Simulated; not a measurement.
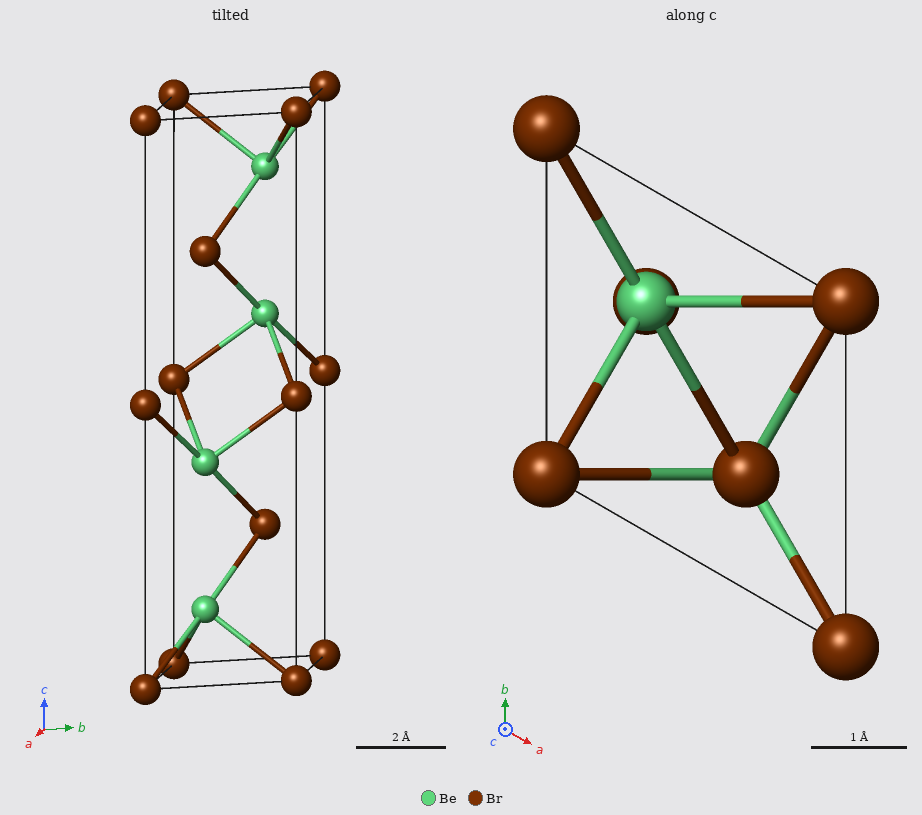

Crystal structure, ball-and-stick style, seen slightly off an axis and along the c axis. Atoms at the boundary of the conventional unit cell (the box) are drawn once for each face, edge or corner they touch. Cell: a = 3.64 Å, b = 3.64 Å, c = 13.08 Å, α = 90.00°, β = 90.00°, γ = 120.00°.

The structure comes from a structure type filled with these elements by a generator (whether the compound takes this form wasn't checked). Earlier steps of the study may have refined or changed the cell and positions. An electronic-structure calculation with the program was run on it.

**In words:**

The formula is BeBr. The structure has P6_3/mmc (No. 194) symmetry and a primitive hexagonal lattice. One cell contains 4 Be, 4 Br, 8 atoms in all. Each Be atom has six Br in an octahedral arrangement at about 2.6 to 2.7 Å around it. The Br atoms are each bonded to six Be at about 2.6 to 2.7 Å. The bonds build a three-dimensional framework.

Method used: unnamed code, DFT PBE, scalar-relativistic, plane waves, PAW. It ran with a 420 eV plane-wave basis, a 12×12×4 k-point grid, Gaussian smearing of 0.1 eV, no spin polarisation.

**Predict the gap.**

A metal: bands cross the Fermi level.

**What does a Bader analysis give?**

Be +0.98 e; Br -1.05 to -0.91 e.

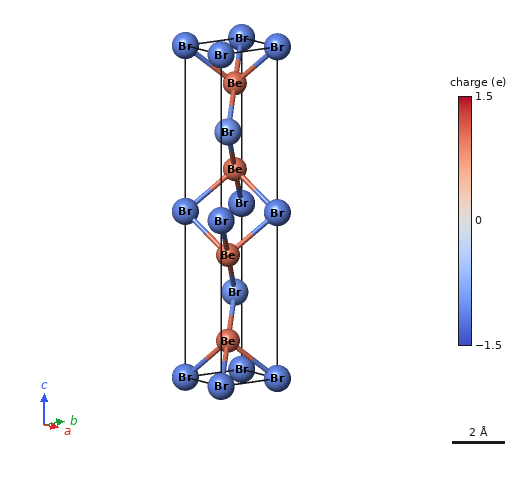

The atoms coloured by those charges. The run's cell of 8 atoms is drawn.

**Is this the optimised geometry for these settings?**

Yes. All forces vanish to within 0.01 eV/Å. The pressure is 0.0 GPa, close to zero.

Run time: the PBE single point behind this (8 atoms in its input) took 80 s of wall time on one thread of Arm Neoverse V2, with a peak memory of 0.65 GiB. Launch command: `dft run input.yaml --threads 1 --pin off --max-ram 2048MiB --backend cpu --events-out ev --progress --plain --runs-dir out`. The host was shared, so the time is rough. The program was a development build.
